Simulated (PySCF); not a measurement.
# triplet COF2: levels of theory compared

We compute a comparison of 6 runs (U-r2SCAN/aug-cc-pVDZ, U-revPBE/aug-cc-pVDZ, U-wB97X/aug-cc-pVDZ, UB3LYP/aug-cc-pVDZ, UCAM-B3LYP/aug-cc-pVDZ, UM06-2X/aug-cc-pVDZ) of triplet COF2. The job is set up through a Python script.

Program for the calculation: PySCF 2.14.0.

2 further runs of the same task are left out: 2 set aside as unsound or not needed.

## (1) The system as given

The species is COF2 (4 atoms), meant as a triplet with charge 0. As SMILES of the parent species, `O=C(F)F`. The coordinates come from a GFN2-xTB relaxation. That shape belongs to the parent species and isn't relaxed for this state.

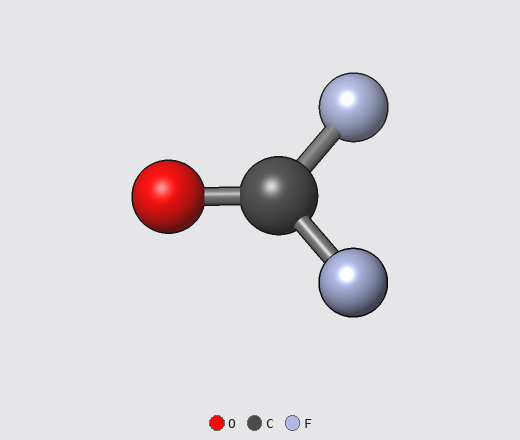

Viewed from a chosen angle; oxygen red, carbon dark grey, fluorine light blue.

## (2) The energy at U-r2SCAN/aug-cc-pVDZ (run 1)

Input file calc.py:

```python
from pyscf import gto, dft

molecule = gto.M(
    atom='''
O   -1.243810  -0.157330   0.153910
C   -0.102510  -0.013170   0.012900
F    0.851050  -0.823360   0.422470
F    0.495270   0.993860  -0.589280
''',
    basis='aug-cc-pvdz',
    spin=2,
    max_memory=1860,
    verbose=4,
)

mf = dft.UKS(molecule, xc='r2scan')
mf.conv_tol = 1e-10
mf.grids.level = 5
mf.kernel()
if not mf.converged:
    mf = mf.newton().run(mf.mo_coeff, mf.mo_occ)

e_final = mf.e_tot
print(f'total energy: {e_final:.8f} hartree')
```

The run is started by

```console
$ OMP_NUM_THREADS=1 python calc.py
```

The log of the run:

```text
PySCF version 2.14.0

[... 62 lines left out ...]
[... the frontier-level lines of each cycle are left out ...]
[... 11 lines left out ...]
[... 11 lines left out ...]
[... 11 lines left out ...]
[... 11 lines left out ...]
[... 1 line left out ...]
cycle= 10 E= -312.67676250136  delta_E= -9.1e-09  |g|= 2.92e-05  |ddm|= 0.000112


cycle= 11 E= -312.67676250172  delta_E= -3.61e-10  |g|= 4.35e-06  |ddm|= 2.48e-05


cycle= 12 E= -312.676762501726  delta_E= -5.68e-12  |g|= 2.5e-06  |ddm|= 6.58e-06


Extra cycle  E= -312.676762501728  delta_E= -1.59e-12  |g|= 3.34e-06  |ddm|= 4.53e-06
converged SCF energy = -312.676762501728  <S^2> = 2.0082463  2S+1 = 3.0054925
total energy: -312.67676250 hartree
```

Wall time 54 s (1 thread of Arm Neoverse V1, shared host); peak memory 0.51 GiB.

## (3) The energy at U-revPBE/aug-cc-pVDZ (run 2)

Input file job.py:

```python
from pyscf import gto, dft

mol = gto.M(
    atom=[
    ('O', (-1.243810, -0.157330, 0.153910)),
    ('C', (-0.102510, -0.013170, 0.012900)),
    ('F', (0.851050, -0.823360, 0.422470)),
    ('F', (0.495270, 0.993860, -0.589280)),
],
    spin=2,
    max_memory=1860,
    basis='aug-cc-pvdz',
    verbose=3,
)

calc0 = dft.UKS(mol, xc='revpbe')
calc0.grids.level = 5
calc0.conv_tol = 1e-10
calc0.kernel()
if not calc0.converged:
    calc0 = calc0.newton().run(calc0.mo_coeff, calc0.mo_occ)

etot = calc0.e_tot
print(f'total energy: {etot:.8f} hartree')
```

The run is started by

```console
$ OMP_NUM_THREADS=1 python job.py
```

The log of the run:

```text
WARN: HOMO -0.0434021450070139 >= LUMO -0.392343705830913

WARN: HOMO -0.0557367737987038 >= LUMO -0.244724721653268

WARN: HOMO -0.0656308666509071 >= LUMO -0.324242052056722

WARN: HOMO -0.062085043971309 >= LUMO -0.315075599518067

WARN: HOMO -0.0687250035939631 >= LUMO -0.317200862133954

WARN: HOMO -0.0664592408318692 >= LUMO -0.315141772651557

WARN: HOMO -0.0674834855068385 >= LUMO -0.315901912552505

WARN: HOMO -0.0673660976303001 >= LUMO -0.315757303948197

WARN: HOMO -0.0673620795240737 >= LUMO -0.315751789146259

WARN: HOMO -0.0673692795150025 >= LUMO -0.315756775564923

WARN: HOMO -0.0673673537104813 >= LUMO -0.315755356706548

WARN: HOMO -0.0673683282665127 >= LUMO -0.315758242758528

converged SCF energy = -312.716547304349  <S^2> = 2.0040607  2S+1 = 3.0027059
total energy: -312.71654730 hartree
```

Wall time 21 s (1 thread of Arm Neoverse V1, shared host); peak memory 0.47 GiB.

Runs 3 to 5 aren't shown in full; the table further down has their settings and results.

## (4) The energy at UM06-2X/aug-cc-pVDZ (run 6)

Input file input.xyz:

```xyz
4

O     -1.243810    -0.157330     0.153910
C     -0.102510    -0.013170     0.012900
F      0.851050    -0.823360     0.422470
F      0.495270     0.993860    -0.589280
```

Input file job.py:

```python
from pyscf import gto, dft

mol = gto.M(
    atom='input.xyz',
    verbose=4,
    charge=0,
    max_memory=1860,
    spin=2,
    basis='aug-cc-pvdz',
)

mf = dft.UKS(mol)
mf.xc = 'm06-2x'
mf.grids.level = 5
mf.conv_tol = 1e-10
mf.kernel()
if not mf.converged:
    mf = mf.newton().run(mf.mo_coeff, mf.mo_occ)

e_final = mf.e_tot
print('E(%s) = %.9f' % ('M06-2X', e_final))
```

The run is started by

```console
$ OMP_NUM_THREADS=1 python job.py
```

The log of the run:

```text
PySCF version 2.14.0

[... 54 lines left out ...]
[... the frontier-level lines of each cycle are left out ...]
[... 17 lines left out ...]
[... 17 lines left out ...]
[... 17 lines left out ...]
[... 17 lines left out ...]
[... 17 lines left out ...]
[... 1 line left out ...]
cycle= 16 E= -312.700482009009  delta_E= -1.35e-09  |g|= 5.03e-06  |ddm|= 0.000116


cycle= 17 E= -312.700482009543  delta_E= -5.34e-10  |g|= 2.67e-06  |ddm|= 9.35e-05


cycle= 18 E= -312.700482009616  delta_E= -7.24e-11  |g|= 1.28e-06  |ddm|= 3.69e-05


Extra cycle  E= -312.700482009621  delta_E= -5.68e-12  |g|= 9.62e-07  |ddm|= 8.05e-06
converged SCF energy = -312.700482009621  <S^2> = 2.0063815  2S+1 = 3.0042513
E(M06-2X) = -312.700482010
```

Run time: 77 s. Hardware: 1 thread of Arm Neoverse V1, shared host; peak memory 0.51 GiB.

## (5) All runs side by side

| run | level | energy (Eh) | dipole moment (D) | HOMO energy (eV) | ⟨S²⟩ | wall time |
| --- | --- | --- | --- | --- | --- | --- |
| 1 | U-r2SCAN/aug-cc-pVDZ | -312.676763 | 0.35 | -2.36 | 2.008 | 54 s |
| 2 | U-revPBE/aug-cc-pVDZ | -312.716547 | 0.07 | -1.83 | 2.004 | 21 s |
| 3 | U-wB97X/aug-cc-pVDZ | -312.734933 | 0.66 | -6.11 | 2.006 | 35 s |
| 4 | UB3LYP/aug-cc-pVDZ | -312.808531 | 0.50 | -3.41 | 2.006 | 25 s |
| 5 | UCAM-B3LYP/aug-cc-pVDZ | -312.725753 | 0.63 | -5.23 | 2.006 | 36 s |
| 6 | UM06-2X/aug-cc-pVDZ | -312.700482 | 0.79 | -5.05 | 2.006 | 77 s |

## (6) Summary of results

| quantity | value |
| --- | --- |
| run 6: total energy | -312.70048 Eh |
| run 6: dipole moment | 0.79 D |
| run 6: HOMO energy (highest over α and β) | -5.05 eV |
| run 6: ⟨S²⟩ | 2.006 |

In words: The dipole moment (its size) runs from 0.07 D (U-revPBE/aug-cc-pVDZ) to 0.79 D (UM06-2X/aug-cc-pVDZ). Totals of different functionals can't be ranked against each other. All runs together took 4.1 min, the longest 77 s.
